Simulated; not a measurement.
# States layer by layer in 1T-SiS₂ monolayer

The density of states of 1T-SiS₂ monolayer, projected onto the atoms of each layer (PBE-D3(BJ), 18 × 18 k-points in the plane). Symbols along the top name the layers, the dashed line is the valence edge. The brightest or darkest 1 % of values share one colour.

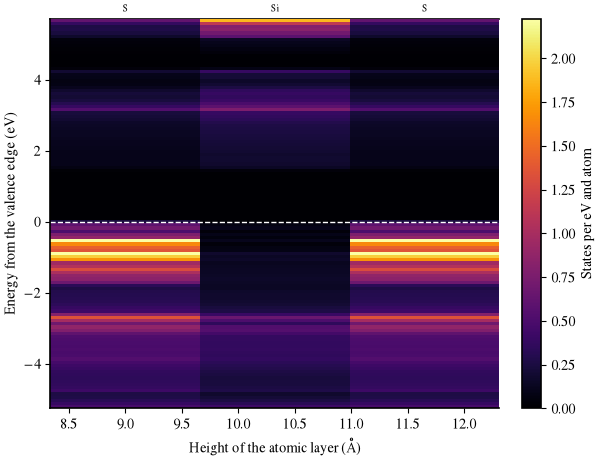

On this mesh of k-points the gap is 1.39 eV, and no layer has states in it. In the top 1 eV of the valence band the S layers at 9.0 and 11.7 Å have the most states per atom (1.31 per eV), in the lowest 1 eV of the conduction band the Si layer at 10.3 Å (0.16). Whether such a sheet can be made isn't tested here.

Unless a measurement is named, the values are calculated.

Cost of the run (SCF, bands and DOS, PBE-D3(BJ), SiS2, 3 atoms, k-mesh 18×18×1, cutoff 420 eV): 7.5 s of wall time on 2 threads of Arm Neoverse V2, shared host.
